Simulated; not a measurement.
System: Pu⁷⁹⁺ (Z = 94, 15 electrons), configuration [Ne] 3s2 3p3. Level of theory: scalar-relativistic Kohn-Sham, PBEsol, spin-unpolarised, spherical densities, point nucleus. Computed with the in-house radial solver.

Wanted: the number of electrons inside radius r (solid) and the radial density 4πr²ρ (dashed).

The count levels off at 15 electrons. Half of them lie within 0.0565 bohr, 90 % within 0.159 bohr and 99 % within 0.237 bohr. The radial density has minima at 0.0176 and 0.102 bohr, where the count stands at 1.9 and 10.7; these part the shells that the density resolves.

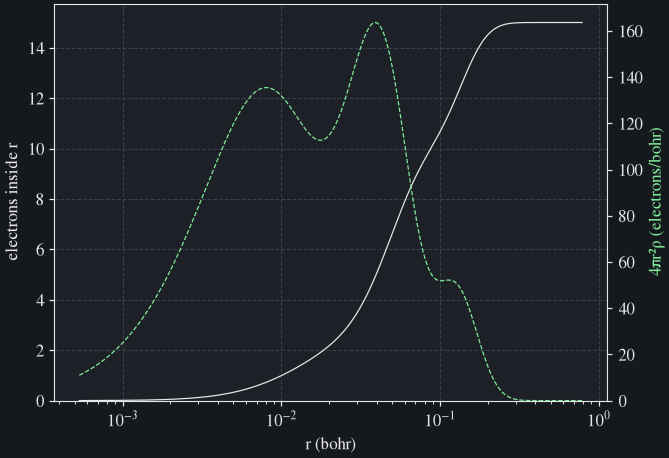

Time and hardware: the run behind this took 0.11 s of wall time on one thread (processor not recorded).
